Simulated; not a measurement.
# Mg on Ir(100): the work function

The potential energy of an electron, averaged over planes parallel to the surface, for a clean slab of Ir(100) and one with Mg on its upper face (r²SCAN). Zero is each slab's Fermi level.

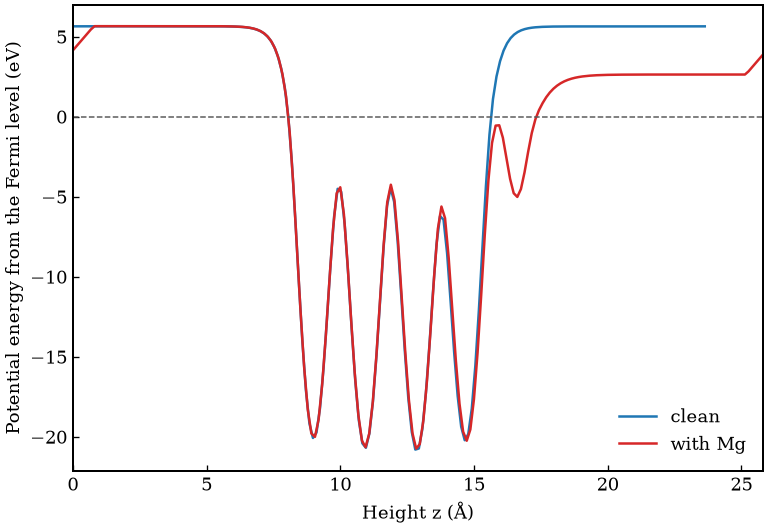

There is one Mg atom to 14.7 Å² of surface. Mg lowers the work function of the covered face from 5.63 to 2.63 eV; the bare lower face of the same slab stays at 5.65 eV. A drop means that the layer carries a dipole with its positive end outwards, of 0.24 e Å for each adsorbate. The slopes at the cell's edges are the counter-step of the dipole correction.

Unless a measurement is named, the values are calculated.

Run times and hardware (r2SCAN, cutoff 500 eV), all on 4 threads of Intel Xeon Platinum 8259CL at 2.50GHz (Skylake/Cascade Lake), shared host:

| run | formula | atoms | k-mesh | wall time |
| --- | --- | --- | --- | --- |
| relaxation of atoms | Ir | 4 | 11×11×1 | 54 s |
| relaxation of atoms and DOS | MgIr8 | 18 | 6×6×1 | 9.3 min |
